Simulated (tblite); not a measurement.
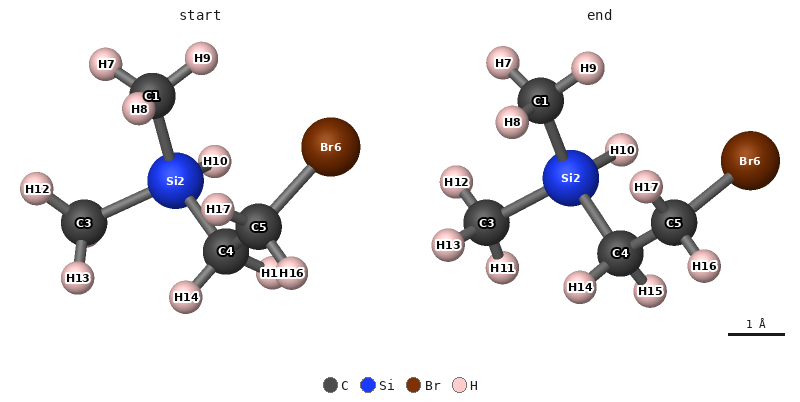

The structure of C4H11BrSi before (left) and after (right) a relaxation, at one scale.

A ball-and-stick model, seen from a free direction.

All numbers below come from GFN2-xTB geometry optimisation, gas phase in tblite. 

Summarise the run.

The atom that moves furthest after the best rigid fit is H12 (1.22 Å). Largest moves by element: H 1.22 Å, Br 0.80 Å, C 0.35 Å, Si 0.12 Å. Among the contacts that change: Si2–C4 1.840 → 1.920 Å, C1–Si2 1.862 → 1.903 Å, C1–H8 1.127 → 1.088 Å, C1–H7 1.120 → 1.086 Å. Among the angles between lasting bonds that change: H11–C3–H12 114.0° → 107.6°, C1–Si2–C4 113.6° → 108.6°, Si2–C1–H9 106.5° → 111.5°. Among other motions, groups turn about Si2–C3 by about 55°, Si2–C4 by about 30°. After 151 geometry steps the energy has fallen by 11.5 kcal/mol.

Timing: the GFN2-xTB geometry optimisation behind this (17 atoms in its input) took 3.1 s (wall time) on one thread of Intel Xeon at 2.5 GHz, with a peak memory of 0.18 GiB. The host was shared with other jobs, which can slow a run.
